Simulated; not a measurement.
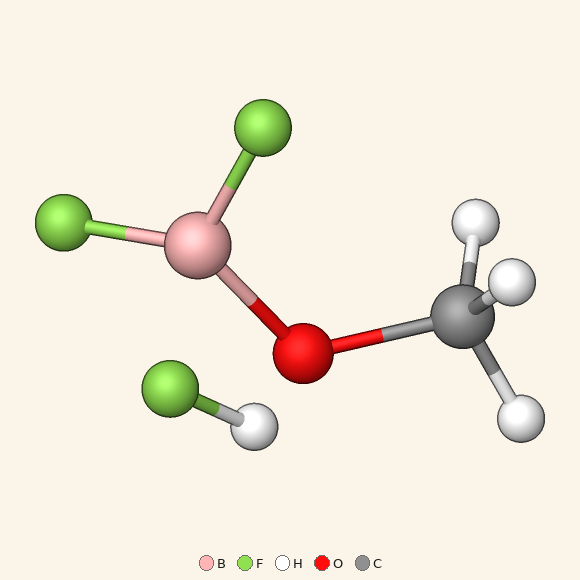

Sticks follow a distance rule. Harmonic vibrations computed with RKS PBE0-D4/def2-TZVP at a stationary point of the same level.

### Minimum or transition state?

A first-order saddle point: one imaginary frequency, 906i cm⁻¹.

### List the wavenumbers.

24 modes: 906i, 95, 134, 216, 277, 348, 421, 491, 662, 716, 946, 1079, 1142, 1198, 1234, 1245, 1423, 1494, 1495, 1502, 2076, 3063, 3146, 3166 cm⁻¹.

Run time: the PBE0-D4/def2-TZVP vibrational analysis behind this (10 atoms in its input) took 74 s of wall time on 8 threads of Arm Neoverse V1. The host was shared, so the time is rough. The program was a development build.
